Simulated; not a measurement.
```sh
dft run in.yaml --threads 2 --pin off --events-out ev --progress --plain --max-ram 4352MiB
```

```yaml
crystal:
  periodic: [false, false, false]
  atoms:
    - {symbol: B, position_ang: [-1.368765, 1.775562, -0.943461]}
    - {symbol: C, position_ang: [-0.170834, 1.280974, 0.000193]}
    - {symbol: Si, position_ang: [0.432745, -0.425132, 0.053403]}
    - {symbol: B, position_ang: [-0.286725, -1.805391, 1.305513]}
    - {symbol: H, position_ang: [-0.560965, 1.622426, 0.973147]}
    - {symbol: H, position_ang: [0.621719, 1.966924, -0.346105]}
    - {symbol: H, position_ang: [1.400585, -0.771859, -1.009551]}
    - {symbol: H, position_ang: [0.389595, -2.179058, 2.209739]}
    - {symbol: H, position_ang: [-1.387755, -2.220841, 1.120211]}
basis:
  gaussian: {orbitals: def2-TZVPP}
total_charge: 1
hamiltonian: {xc: r2scan, dispersion: d4}
```

Work out the structure from the coordinates.

Formula CH₅B₂Si⁺. This geometry has C1 symmetry. Coordination: 1 C tetrahedral; 1 Si trigonal planar; 1 B trigonal planar.

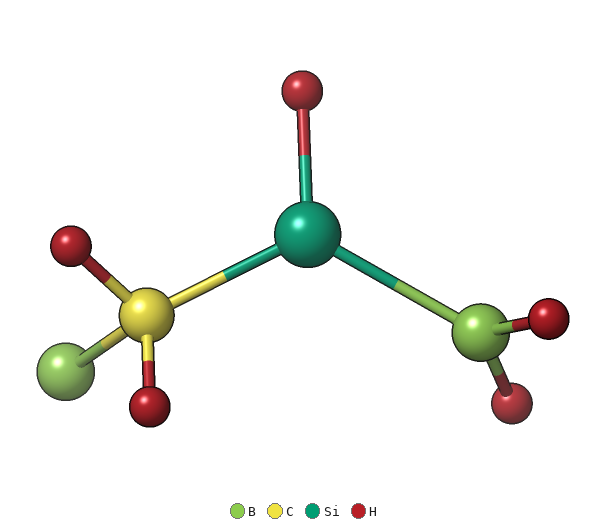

The r2SCAN-D4/def2-TZVPP run behind this (9 atoms in its input) needed 6.1 s of wall time on 2 threads of Arm Neoverse V1. The host was shared, so the time is rough. The program was a development build.
